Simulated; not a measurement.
System: Pu⁸⁸⁺ (Z = 94, 6 electrons), configuration [He] 2s2 2p2. Computed with the in-house radial solver: scalar-relativistic Kohn-Sham, LDA (Slater exchange, Perdew-Wang correlation), spin-unpolarised, spherical densities, point nucleus.

```
Z 94
configuration [He] 2s2 2p2 3s0 3p0 3d0
relativity scalar-relativistic
functional lda,pw
spin unpolarised
nucleus point
c 137.035999084
```

Wanted: the radial probability densities P² of 2p and 2s.

2p: outer maximum at 0.0391 bohr, ⟨r⟩ = 0.0501 bohr, 0 nodes, eigenvalue −29.26 keV; 2s: outer maximum at 0.0459 bohr, ⟨r⟩ = 0.0540 bohr, 1 node, eigenvalue −33.21 keV.

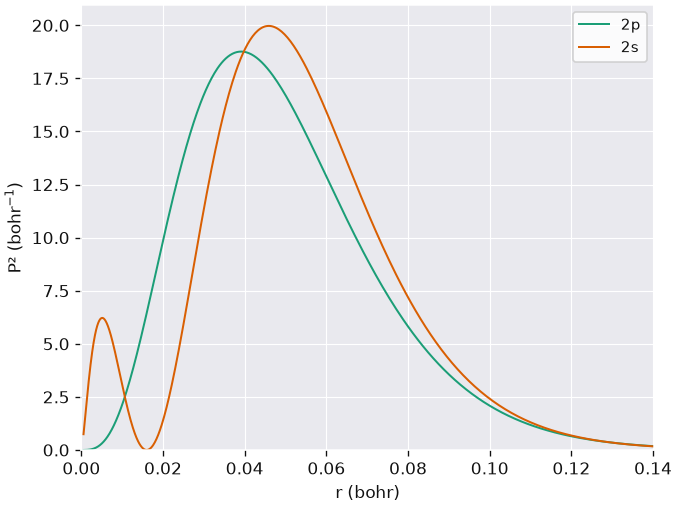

Time and hardware: the run behind this took 0.07 s of wall time on one thread (processor not recorded).
